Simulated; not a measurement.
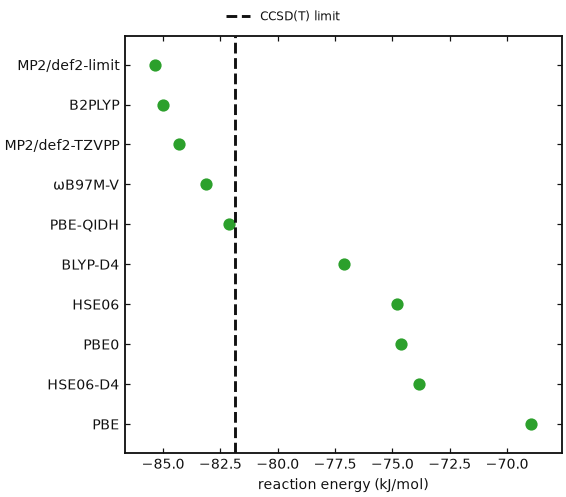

Electronic reaction energy of InSiH₄F ([F][InH][SiH3]) + HCl (Cl) → InHClF ([F][InH][Cl]) + SiH₄ ([SiH4]) (SMILES in brackets) at several levels (functionals in def2-TZVPP unless a basis is named), isolated molecules at PBE0-D4 triple-zeta geometries, minima by their frequencies, no zero-point or thermal terms. The line is frozen-core CCSD(T) at the basis limit (MP2 extrapolated from triple and quadruple zeta, plus CCSD(T) less MP2 in a smaller set). B2PLYP and PBE-QIDH hold a correlation term that converges slowly with the basis, so part of the distance to the limit is basis error. No dispersion term is added to B2PLYP, PBE-QIDH, HSE06, PBE0 and PBE. The distance of MP2/def2-TZVPP to the limit includes basis error. Core potentials past Kr.

> What range do the values span, the line included?

From −85.4 kJ/mol (MP2/def2-limit) to −68.9 kJ/mol (PBE).

> Give the values.

| level | kJ/mol | less CCSD(T) limit |
| --- | --- | --- |
| MP2/def2-limit | −85.4 | −3.5 |
| B2PLYP | −85.0 | −3.1 |
| MP2/def2-TZVPP | −84.3 | −2.4 |
| ωB97M-V | −83.1 | −1.2 |
| PBE-QIDH | −82.1 | −0.3 |
| BLYP-D4 | −77.1 | 4.8 |
| HSE06 | −74.8 | 7.1 |
| PBE0 | −74.6 | 7.3 |
| HSE06-D4 | −73.8 | 8.1 |
| PBE | −68.9 | 12.9 |
| CCSD(T) limit | −81.9 | 0.0 |

Known limits of this run: outer-core shells are correlated without core-valence functions, which makes the correlated values less sure; spin-orbit coupling is left out, and with In it can shift these values.
